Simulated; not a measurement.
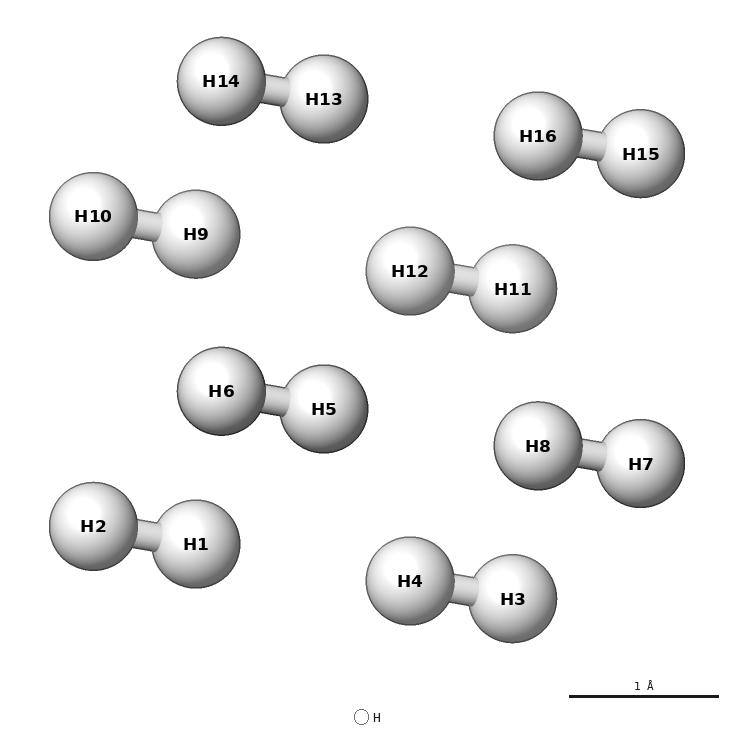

(Drawn from a calculation with the program.)

Geometry: a fixed input geometry, not necessarily a minimum.

Which atoms are bonded, and how long are the bonds?

```tsv
bond	length (Å)	order
H1–H2	0.744	single
H3–H4	0.744	single
H5–H6	0.744	single
H7–H8	0.744	single
H9–H10	0.744	single
H11–H12	0.744	single
H13–H14	0.744	single
H15–H16	0.744	single
```
